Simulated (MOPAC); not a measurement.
# PM6 (photon energies (0, 1.17) eV) run of C5H13AlS (AlEt2(SMe))

Aim: the energy difference between two shapes of C5H13AlS (AlEt2(SMe)) at PM6 (photon energies (0, 1.17) eV), from 2 runs. 

Program for the calculation: MOPAC 23.2.5.

6 further runs of the same task are left out: 1 that didn't finish, 5 set aside as unsound or not needed.

### 1 Starting point

The species is C5H13AlS (20 atoms), meant as a singlet with charge 0. As SMILES, `C[CH2][Al]([CH2]C)[S]C`. The shape comes from GFN2-xTB, which is rough for such elements, and wasn't checked as a minimum. This is one conformer, not always the lowest.

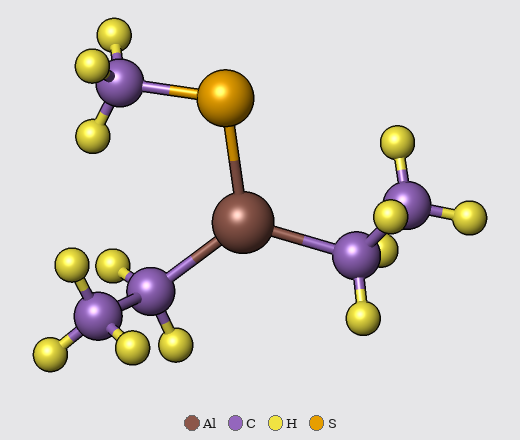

Viewed from a chosen angle; aluminium brown, carbon purple, hydrogen yellow, sulfur amber.

### 2 The response to a field at PM6 (photon energies (0, 1.17) eV)

File run.mop:

```
PM6 1SCF POLAR(E=(0.0,1.17)) THREADS=1 AUX(PRECISION=6)
job C5H13AlS

Al    0.000000  0    0.000000  0    0.000000  0   0   0   0
C     2.002735  1    0.000000  0    0.000000  0   1   0   0
C     1.538788  1  111.612110  1    0.000000  0   2   1   0
H     1.100055  1  108.419790  1  121.861940  1   2   3   1
H     1.098419  1  104.993860  1 -116.984720  1   2   4   3
H     1.090238  1  111.397010  1   63.867550  1   3   2   5
H     1.090752  1  108.316110  1 -121.748630  1   3   6   2
H     1.089396  1  108.353740  1 -116.371040  1   3   6   7
C     2.009837  1  125.528350  1  -32.222460  1   1   2   5
C     1.540794  1  115.389760  1  109.069580  1   9   1   2
H     1.100329  1  108.221500  1  118.628870  1   9  10   1
H     1.101134  1  104.868330  1 -115.463290  1   9  11  10
H     1.090823  1  111.088120  1  -59.846710  1  10   9  11
H     1.089230  1  108.150850  1 -121.404190  1  10  13   9
H     1.090010  1  107.653310  1  116.508800  1  10  14  13
S     2.221964  1  113.597570  1  147.232260  1   1   2   5
C     1.835589  1  102.498330  1  172.082910  1  16   1   2
H     1.085473  1  107.849570  1 -119.630780  1  17  16   1
H     1.085613  1  109.800560  1  117.302700  1  17  18  16
H     1.087464  1  110.192360  1  121.698010  1  17  18  19
```

The run is started by

```sh
mopac run.mop
```

run.out:

```text
MOPAC v23.2.5
PM6 CALCULATION RESULTS
[...]
           Empirical Formula: C5 H13 Al S  =    20 atoms
      MOLECULAR POINT GROUP   :   C1
[...]
     SCF FIELD WAS ACHIEVED
[...]
          FINAL HEAT OF FORMATION =        -45.09819 KCAL/MOL =    -188.69082 KJ/MOL
          COSMO AREA              =        187.24 SQUARE ANGSTROMS
          COSMO VOLUME            =        192.62 CUBIC ANGSTROMS
          IONIZATION POTENTIAL    =          8.732131 EV
          HOMO LUMO ENERGIES (EV) =         -8.732  0.846
          NO. OF FILLED LEVELS    =         21
          MOLECULAR WEIGHT        =        132.1992         POINT GROUP:  C1
[...]
              NET ATOMIC CHARGES AND DIPOLE CONTRIBUTIONS
  ATOM NO.   TYPE          CHARGE      No. of ELECS.   s-Pop       p-Pop       d-Pop
    1         Al           0.774892        2.2251     0.95494     1.21159     0.05858
    2          C          -0.509408        4.5094     1.11835     3.39106
    3          C          -0.403314        4.4033     1.07101     3.33230
    4          H           0.144498        0.8555     0.85550
    5          H           0.142306        0.8577     0.85769
    6          H           0.132520        0.8675     0.86748
    7          H           0.147023        0.8530     0.85298
    8          H           0.135176        0.8648     0.86482
    9          C          -0.521861        4.5219     1.11991     3.40195
   10          C          -0.399028        4.3990     1.07131     3.32771
   11          H           0.141758        0.8582     0.85824
   12          H           0.144799        0.8552     0.85520
[...]
 DIPOLE           X         Y         Z       TOTAL
 POINT-CHG.    -0.276    -2.231     0.754     2.371
 HYBRID        -0.325     0.078    -0.052     0.338
 SUM           -0.600    -2.153     0.702     2.343
[...]
          CARTESIAN COORDINATES
    NO.       ATOM         X         Y         Z
     1        Al        0.2210   -0.4831   -0.2731
     2         C        2.1323   -1.0795   -0.3201
     3         C        3.0427   -0.1281    0.4759
     4         H        2.4961   -1.1220   -1.3574
     5         H        2.2462   -2.1026    0.0631
     6         H        4.0954   -0.3736    0.3343
     7         H        2.8860    0.9042    0.1602
     8         H        2.8177   -0.1834    1.5404
     9         C       -1.3801   -1.6728   -0.5185
    10         C       -2.2174   -1.9238    0.7504
    11         H       -0.9904   -2.6398   -0.8704
[...]
 * JOB ENDED NORMALLY *
[...]
```

Run time: 0.24 s. Hardware: 1 thread of Arm Neoverse N1, shared host.

### 3 The distorted shape, same level

File input.mop:

```
POLAR(E=(0.0,1.17)) CHARGE=0 1SCF PM6 AUX(PRECISION=6) THREADS=1
C5H13AlS polarizability
C[CH2][Al]([CH2]C)[S]C
Al    0.000000  0    0.000000  0    0.000000  0   0   0   0
C     1.969113  1    0.000000  0    0.000000  0   1   0   0
C     1.622001  1  111.043050  1    0.000000  0   2   1   0
H     1.001608  1  107.210190  1  117.903580  1   2   3   1
H     1.025952  1  107.277820  1 -118.988390  1   2   4   3
H     1.046130  1  113.818220  1  -58.661900  1   3   2   4
H     1.045424  1  111.835340  1 -130.521910  1   3   6   2
H     1.069570  1  106.653580  1  109.021560  1   3   7   6
C     1.987460  1  127.192630  1   83.673330  1   1   2   4
C     1.661039  1  111.812800  1  111.889790  1   9   1   2
H     1.067832  1  108.131160  1  115.852870  1   9  10   1
H     1.040245  1  110.130310  1 -114.117520  1   9  11  10
H     1.135968  1  103.524970  1   55.300680  1  10   9  12
H     1.059505  1  111.730410  1 -117.669100  1  10  13   9
H     1.022717  1  107.963310  1  124.969910  1  10  14  13
S     2.350960  1  112.201510  1  -91.753310  1   1   2   4
C     1.848743  1  100.979270  1  173.594160  1  16   1   2
H     1.048507  1  106.129110  1 -124.755520  1  17  16   1
H     1.150613  1  111.890550  1  118.819220  1  17  18  16
H     1.106835  1  112.316220  1  119.539470  1  17  18  19
```

The run is started by

```sh
mopac input.mop
```

input.out:

```text
MOPAC v23.2.5
PM6 CALCULATION RESULTS
[...]
           Empirical Formula: C5 H13 Al S  =    20 atoms
      MOLECULAR POINT GROUP   :   C1
[...]
     SCF FIELD WAS ACHIEVED
[...]
          FINAL HEAT OF FORMATION =        -19.35102 KCAL/MOL =     -80.96465 KJ/MOL
          COSMO AREA              =        188.47 SQUARE ANGSTROMS
          COSMO VOLUME            =        193.92 CUBIC ANGSTROMS
          IONIZATION POTENTIAL    =          8.466899 EV
          HOMO LUMO ENERGIES (EV) =         -8.467  1.051
          NO. OF FILLED LEVELS    =         21
          MOLECULAR WEIGHT        =        132.1992         POINT GROUP:  C1
[...]
              NET ATOMIC CHARGES AND DIPOLE CONTRIBUTIONS
  ATOM NO.   TYPE          CHARGE      No. of ELECS.   s-Pop       p-Pop       d-Pop
    1         Al           0.815421        2.1846     0.95609     1.16975     0.05874
    2          C          -0.504541        4.5045     1.10039     3.40415
    3          C          -0.397515        4.3975     1.06561     3.33191
    4          H           0.145007        0.8550     0.85499
    5          H           0.142978        0.8570     0.85702
    6          H           0.132480        0.8675     0.86752
    7          H           0.150751        0.8492     0.84925
    8          H           0.131435        0.8686     0.86856
    9          C          -0.519623        4.5196     1.12574     3.39388
   10          C          -0.400450        4.4005     1.08466     3.31579
   11          H           0.143801        0.8562     0.85620
   12          H           0.148610        0.8514     0.85139
[...]
 DIPOLE           X         Y         Z       TOTAL
 POINT-CHG.     0.001    -3.059     1.677     3.489
 HYBRID        -0.278     0.244    -0.068     0.376
 SUM           -0.277    -2.815     1.608     3.254
[...]
          CARTESIAN COORDINATES
    NO.       ATOM         X         Y         Z
     1        Al        0.2128   -0.5670   -0.2654
     2         C        2.0849   -1.1748   -0.3224
     3         C        3.0507   -0.1639    0.4999
     4         H        2.3874   -1.1627   -1.2771
     5         H        2.1910   -2.1366    0.0187
     6         H        4.0650   -0.4149    0.4505
     7         H        2.8885    0.8448    0.2784
     8         H        2.8708   -0.2803    1.5478
     9         C       -1.4160   -1.6624   -0.5774
    10         C       -2.3088   -1.8500    0.8107
    11         H       -1.0623   -2.6242   -0.8775
[...]
 * JOB ENDED NORMALLY *
[...]
```

It took 0.24 s on 1 thread of Arm Neoverse N1, shared host.

### 4 What came out

Level: PM6 (photon energies (0, 1.17) eV).

| quantity | value |
| --- | --- |
| first shape: dipole moment | 2.34 D |
| first shape: HOMO energy | -8.73 eV |
| first shape: LUMO energy | 0.85 eV |
| first shape: HOMO–LUMO gap | 9.58 eV |
| first shape: heat of formation | -45.1 kcal/mol |
| first shape: mean static polarisability | 91.2 bohr³ |
| distorted shape: dipole moment | 3.25 D |
| distorted shape: HOMO energy | -8.47 eV |
| distorted shape: LUMO energy | 1.05 eV |
| distorted shape: HOMO–LUMO gap | 9.52 eV |
| distorted shape: heat of formation | -19.4 kcal/mol |
| distorted shape: mean static polarisability | 91.9 bohr³ |
| energy change with the atoms displaced | 1.117 eV |

With the atoms displaced the energy rises by 1.12 eV (108 kJ/mol). The first shape isn't relaxed at this level, so the change isn't measured from a minimum.
